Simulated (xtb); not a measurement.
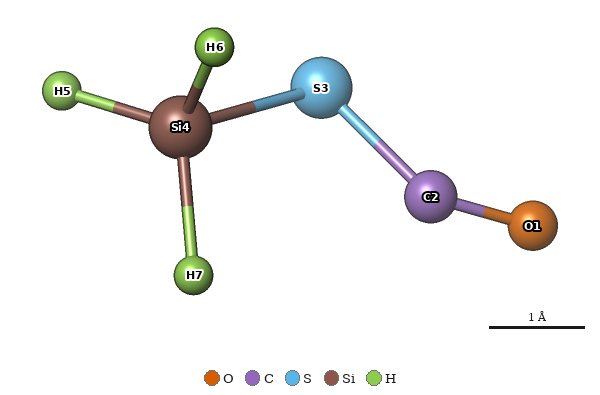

*The structure (ball-and-stick view, seen at a tilt; atoms are numbered from 1 in the order of the input).*

Bond lengths as drawn: C–O 1.18 Å, C–S 1.69 Å, H–Si 1.45 to 1.60 Å and S–Si 2.20 Å.

# Calculation of the molecule and its ions of CH$_{3}$OSSi

CH$_{3}$OSSi, multiplicity 2, SMILES O=[C]S[SiH3], computed with GFN1-xTB, ALPB solvent cs2 (xtb 6.7.1).

Input (input.xyz):
```
7

O      1.03064    -2.73785     0.46666
C      0.66439    -1.63135     0.27219
S      1.40813    -0.19284    -0.22163
Si    -0.35558     1.11590    -0.09116
H     -0.06800     2.14381    -1.07784
H     -0.38255     1.62221     1.27428
H     -1.61171     0.18694    -0.43495
```

Launch command:
```bash
xtb input.xyz --vip --dipole -u 1 --alpb cs2 -P 1 > run.log
```

Output:
```
* xtb version 6.7.1
   ID    Z sym.   atoms
    1    8 O      1
    2    6 C      2
    3   16 S      3
    4   14 Si     4
    5    1 H      5-7

           -------------------------------------------------
          |                Calculation Setup                |
           -------------------------------------------------

          program call               : xtb input.xyz --vip --dipole -u 1 --alpb cs2 -P 1
          coordinate file            : input.xyz
          omp threads                :                     1

           -------------------------------------------------
          |                 G F N 1 - x T B                 |
           -------------------------------------------------

      * Hamiltonian:
        H0-scaling (s, p, d)           1.850000    2.250000    2.000000
        zeta-weighting                 0.000000
      * Dispersion:
        s8                             2.400000
        a1                             0.630000
        a2                             5.000000
        s9                             0.000000
      * Repulsion:
        kExp                           1.500000
        rExp                           1.000000
      * Coulomb:
        alpha                          2.000000
        third order                    atomic
        anisotropic                    false
      * Halogen bond correction:
        rad-scale                      1.300000
        damping                        0.440000

      * Solvation model:               ALPB
        Solvent                        cs2
        Parameter file                 internal GFN1-xTB/ALPB
        Dielectric constant                2.6400E+00
        Reference state                gsolv [1 M gas/solution]
        Free energy shift                  5.5033E-03 Eh       3.4534E+00 kcal/mol
        Temperature                        2.9815E+02 K
        Density                            1.2600E+00 kg/L
        Solvent mass                       7.6140E+01 g/mol
        Interaction kernel             P16
        Born radius scaling (c1)           1.3403E+00
        Born radii integrator          GBOBC
        Born offset                        0.0000E+00 a0       0.0000E+00 AA
        H-bond correction              false
        Ion screening                  false
        Surface tension                    1.0000E-05 Eh       1.5569E+01 dyn/cm
        Grid points                               230 per atom

          ...................................................
          :                      SETUP                      :
          :.................................................:
          :  # basis functions                  34          :
          :  # atomic orbitals                  32          :
          :  # shells                           16          :
          :  # electrons                        23          :
          :  # halogen bonds                     0          :
          :  max. iterations                   250          :
          :  Hamiltonian                  GFN1-xTB          :
          :  restarted?                      false          :
          :  GBSA solvation                   true          :
          :  PC potential                    false          :
          :  electronic temp.          300.0000000     K    :
          :  accuracy                    1.0000000          :
          :  -> integral cutoff          0.2500000E+02      :
          :  -> integral neglect         0.1000000E-07      :
          :  -> SCF convergence          0.1000000E-05 Eh   :
          :  -> wf. convergence          0.2000000E-04 e    :
          :  Broyden damping             0.4000000          :
          :  net charge                          0          :
          :  unpaired electrons                  1          :
          ...................................................

 iter      E             dE          RMSdq      gap      omega  full diag
   1    -13.9650183 -0.139650E+02  0.637E+00    1.55       0.0  T
   2    -14.0275244 -0.625061E-01  0.365E+00    1.54       1.0  T
   3    -14.0312218 -0.369746E-02  0.171E+00    1.58       1.0  T
   4    -14.0345364 -0.331456E-02  0.381E-01    1.56       1.0  T
   5    -14.0349270 -0.390582E-03  0.124E-01    1.57       1.0  T
   6    -14.0350559 -0.128917E-03  0.216E-02    1.56       1.7  T
   7    -14.0350588 -0.292023E-05  0.659E-03    1.56       5.7  T
   8    -14.0350591 -0.305126E-06  0.418E-04    1.56      90.5  T
   9    -14.0350591 -0.151315E-09  0.195E-04    1.56     193.5  T
  10    -14.0350591 -0.133042E-09  0.515E-05    1.56     733.3  T

   *** convergence criteria satisfied after 10 iterations ***

         #    Occupation            Energy/Eh            Energy/eV
      -------------------------------------------------------------
         1        2.0000           -0.8980103             -24.4361
       ...           ...                  ...                  ...
         6        2.0000           -0.6016130             -16.3707
         7        2.0000           -0.5546530             -15.0929
         8        2.0000           -0.4916622             -13.3788
         9        2.0000           -0.4816341             -13.1059
        10        2.0000           -0.4772128             -12.9856
        11        2.0000           -0.4621206             -12.5749
        12        1.0000           -0.3369298              -9.1683 (HOMO)
        13                         -0.2794713              -7.6048 (LUMO)
        14                         -0.2285177              -6.2183
        15                         -0.2142841              -5.8310
        16                         -0.1892102              -5.1487
        17                         -0.1727227              -4.7000
       ...                                ...                  ...
        32                          1.3448415              36.5950
      -------------------------------------------------------------
                  HL-Gap            0.0574585 Eh            1.5635 eV
             Fermi-level           -0.3538571 Eh           -9.6289 eV

 SCC (total)                   0 d,  0 h,  0 min,  0.017 sec
 SCC setup                      ...        0 min,  0.000 sec (  2.549%)
 Dispersion                     ...        0 min,  0.000 sec (  0.275%)
 classical contributions        ...        0 min,  0.000 sec (  0.108%)
 integral evaluation            ...        0 min,  0.004 sec ( 24.842%)
 iterations                     ...        0 min,  0.005 sec ( 27.825%)
 molecular gradient             ...        0 min,  0.007 sec ( 42.736%)
 printout                       ...        0 min,  0.000 sec (  1.503%)

         :::::::::::::::::::::::::::::::::::::::::::::::::::::
         ::                     SUMMARY                     ::
         :::::::::::::::::::::::::::::::::::::::::::::::::::::
         :: total energy             -13.942396310367 Eh    ::
         :: total w/o Gsasa/hb       -13.940581713075 Eh    ::
         :: gradient norm              0.059489851349 Eh/a0 ::
         :: HOMO-LUMO gap              1.563525907173 eV    ::
         ::.................................................::
         :: SCC energy               -14.035059103782 Eh    ::
         :: -> electrostatic           0.042718253894 Eh    ::
         :: -> Gsolv                  -0.006087501117 Eh    ::
         ::    -> Gelec               -0.004272903824 Eh    ::
         ::    -> Gsasa               -0.007317906552 Eh    ::
         ::    -> Ghb                  0.000000000000 Eh    ::
         ::    -> Gshift               0.005503309259 Eh    ::
         :: repulsion energy           0.095026540332 Eh    ::
         :: dispersion energy         -0.002363746918 Eh    ::
         :: halogen bond corr.         0.000000000000 Eh    ::
         :: add. restraining           0.000000000000 Eh    ::
         :: total charge               0.000000000000 e     ::
         :::::::::::::::::::::::::::::::::::::::::::::::::::::

           -------------------------------------------------
          |        vertical delta SCC IP calculation        |
           -------------------------------------------------

 iter      E             dE          RMSdq      gap      omega  full diag
   1    -13.5659857 -0.135660E+02  0.195E+00    3.41       0.0  T
   2    -13.5949652 -0.289795E-01  0.151E+00    1.77       1.0  T
   3    -13.6054022 -0.104370E-01  0.743E-01    1.65       1.0  T
   4    -13.6068787 -0.147652E-02  0.537E-01    1.17       1.0  T
   5    -13.6074672 -0.588471E-03  0.316E-01    1.11       1.0  T
   6    -13.6076383 -0.171105E-03  0.848E-02    1.11       1.0  T
   7    -13.6076715 -0.331899E-04  0.268E-02    1.13       1.4  T
   8    -13.6076736 -0.217998E-05  0.327E-03    1.12      11.5  T
   9    -13.6076738 -0.129029E-06  0.442E-04    1.12      85.4  T
  10    -13.6076738  0.161080E-09  0.213E-04    1.12     177.1  T
  11    -13.6076738 -0.412829E-09  0.396E-05    1.12     953.5  T
  12    -13.6076738 -0.161009E-10  0.260E-06    1.12   14543.6  T
     SCC iter.                  ...        0 min,  0.005 sec
     gradient                   ...        0 min,  0.007 sec
------------------------------------------------------------------------
empirical IP shift (eV):    4.8455
delta SCC IP (eV):    6.7842
------------------------------------------------------------------------
           -------------------------------------------------
          |                Property Printout                |
           -------------------------------------------------

    * Orbital Energies and Occupations

         #    Occupation            Energy/Eh            Energy/eV
      -------------------------------------------------------------
         1        2.0000           -1.0726981             -29.1896
         2        2.0000           -0.9942992             -27.0563
         3        2.0000           -0.8284650             -22.5437
         4        2.0000           -0.7892276             -21.4760
         5        2.0000           -0.7864765             -21.4011
         6        2.0000           -0.7458270             -20.2950
         7        2.0000           -0.7308558             -19.8876
         8        2.0000           -0.6312122             -17.1762
         9        2.0000           -0.6177867             -16.8108
        10        2.0000           -0.5627033             -15.3119
        11        2.0000           -0.5592896             -15.2190 (HOMO)
        12                         -0.5182054             -14.1011 (LUMO)
        13                         -0.4630399             -12.6000
        14                         -0.3638036              -9.8996
        15                         -0.3285318              -8.9398
        16                         -0.2961227              -8.0579
        17                         -0.2907976              -7.9130
        18                         -0.2479178              -6.7462
        19                         -0.2422792              -6.5928
        20                         -0.2225885              -6.0569
        21                         -0.1966909              -5.3522
        22                         -0.1507071              -4.1009
       ...                                ...                  ...
        32                          1.2567013              34.1966
      -------------------------------------------------------------
                  HL-Gap            0.0410842 Eh            1.1180 eV
             Fermi-level           -0.5387346 Eh          -14.6597 eV

  Mulliken/CM5 charges         n(s)   n(p)   n(d)
     1O    -0.20057 -0.24194   1.725  4.475  0.000
     2C     0.60325  0.65948   1.109  2.288  0.000
     3S     0.10386  0.10868   1.912  3.982  0.002
     4Si    0.50507  0.25002   1.382  1.528  0.584
     5H     0.00808  0.09547   0.992  0.000  0.000
     6H     0.00932  0.09597   0.991  0.000  0.000
     7H    -0.02900  0.03233   1.029  0.000  0.000

Wiberg/Mayer (AO) data.
largest (>0.10) Wiberg bond orders for each atom

 ---------------------------------------------------------------------------
     #   Z sym  total        # sym  WBO       # sym  WBO       # sym  WBO
 ---------------------------------------------------------------------------
     1   8 O    2.463 --     2 C    2.183     3 S    0.229
     2   6 C    3.761 --     1 O    2.183     3 S    1.460
     3  16 S    2.512 --     2 C    1.460     4 Si   0.778     1 O    0.229
     4  14 Si   3.615 --     5 H    0.905     7 H    0.905     6 H    0.890
                             3 S    0.778
     5   1 H    0.993 --     4 Si   0.905
     6   1 H    0.994 --     4 Si   0.890
     7   1 H    0.992 --     4 Si   0.905
 ---------------------------------------------------------------------------

Topologies differ in total number of bonds
Writing topology from bond orders to xtbtopo.mol

 dipole moment from electron density (au)
     X       Y       Z
   0.6016   0.2823   0.0162  total (Debye):    1.689

           -------------------------------------------------
          | TOTAL ENERGY              -13.515010969922 Eh   |
          | GRADIENT NORM               0.174609224509 Eh/α |
          | HOMO-LUMO GAP               1.117959208020 eV   |
           -------------------------------------------------

------------------------------------------------------------------------
------------------------------------------------------------------------
 total:
 *  cpu-time:     0 d,  0 h,  0 min,  0.047 sec
 * ratio c/w:     1.000 speedup
 SCF:
 *  cpu-time:     0 d,  0 h,  0 min,  0.034 sec
 * ratio c/w:     1.000 speedup
```

Standard error:
```
normal termination of xtb
```

Summary:

| quantity | value |
| --- | --- |
| outcome | converged |
| electrons treated | 23 |
| total energy | −13.942396 hartree |
| dispersion energy | −0.002364 hartree |
| solvation energy | −0.006088 hartree |
| basis functions | 34 |
| hardware | 1 thread of Intel Xeon @ 2.50GHz (Skylake/Cascade Lake), 128 GiB of memory available, shared host |
| peak memory | 0.07 GiB |
